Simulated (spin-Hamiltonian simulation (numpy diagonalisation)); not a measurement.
# A boron centre: a simulated EPR spectrum

A spin Hamiltonian for a spin-1/2 centre with a boron nucleus, solved numerically at 9.6 GHz and averaged over a powder, gives this EPR spectrum. It is a simulation with set parameters, not a fit to a sample.

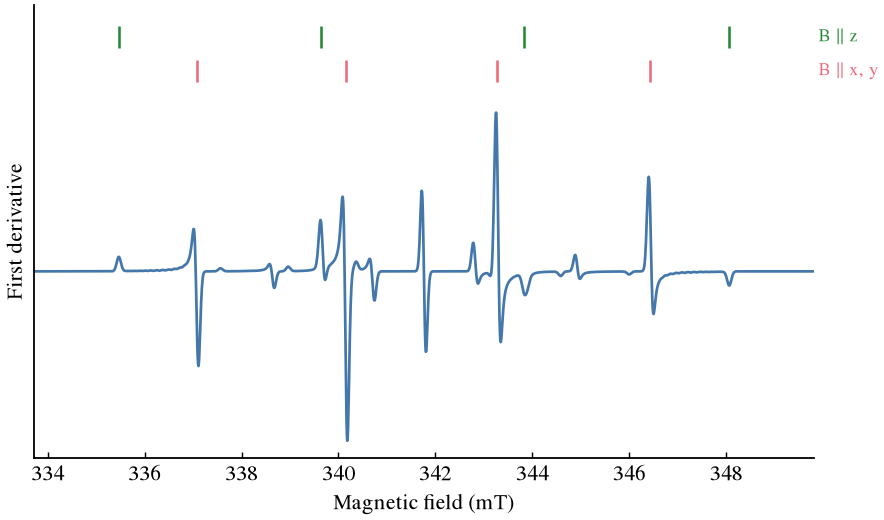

| parameter | value |
| --- | --- |
| electron spin S | 1/2 |
| g along x, y, z | 2.0068, 2.0068, 2.0068 |
| A(¹¹B) along x, y, z (MHz) | 87.4, 87.4, 118 |
| isotopes | natural |
| microwave frequency (GHz) | 9.6 |
| line width, peak to peak (mT) | 0.085 |

The marks above the curve show where single crystallites absorb with the field along the named axis, the nucleus included. The ¹¹B nucleus (spin 3/2) splits the signal into four. The widest comb belongs to crystallites whose z axis lies along the field: 335.5 to 348.1 mT in steps of 4.20 mT, which is |A| = 118 MHz at g = 2.007. A fifth of natural boron is ¹⁰B, whose spin of 3 adds seven lines of its own.
